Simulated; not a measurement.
# Layer-resolved density of states of H/Co(0001)

The density of states of H/Co(0001), projected onto the atoms of each layer (PBE, 6 × 6 k-points in the plane). Symbols along the top name the layers, the dashed line is the Fermi level. The brightest or darkest 1 % of values share one colour.

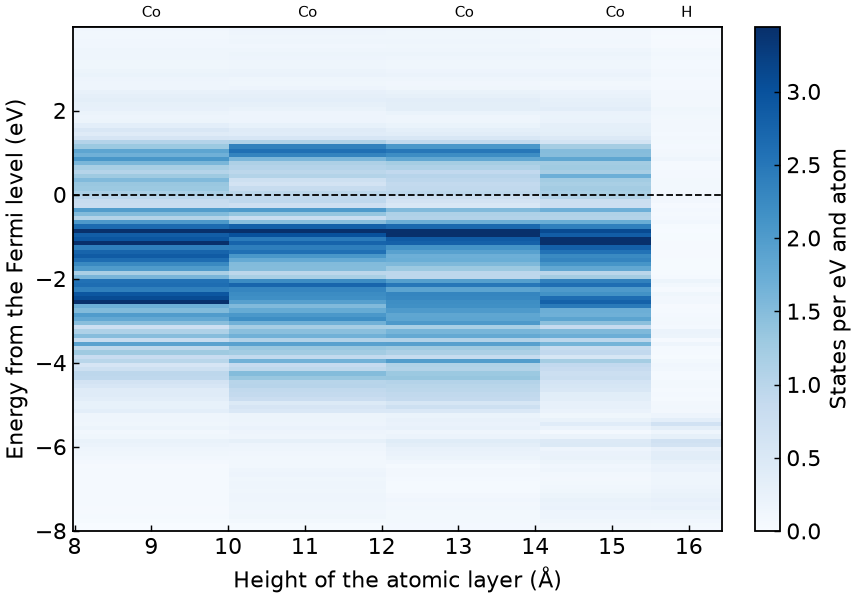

The filled H states in this window gather around −5.8 eV: 43 % of them lie within 0.75 eV of it. Within 1 eV of the Fermi level the Co layer at 9.0 Å has the most states, 1.64 per eV and atom, and the H layer at 16.0 Å the fewest, 0.08. There is one H atom to 10.9 Å² of surface. H sits on the upper face alone, in fcc hollows; whether it would rather sit elsewhere isn't told here. The lower face is bare.

Values given without a source come from calculations.

Run time: 9.3 min on 4 threads of Arm Neoverse V2, shared host (relaxation of atoms and DOS, PBE, spin-polarised, Co8H, 18 atoms, k-mesh 6×6×1, cutoff 420 eV).
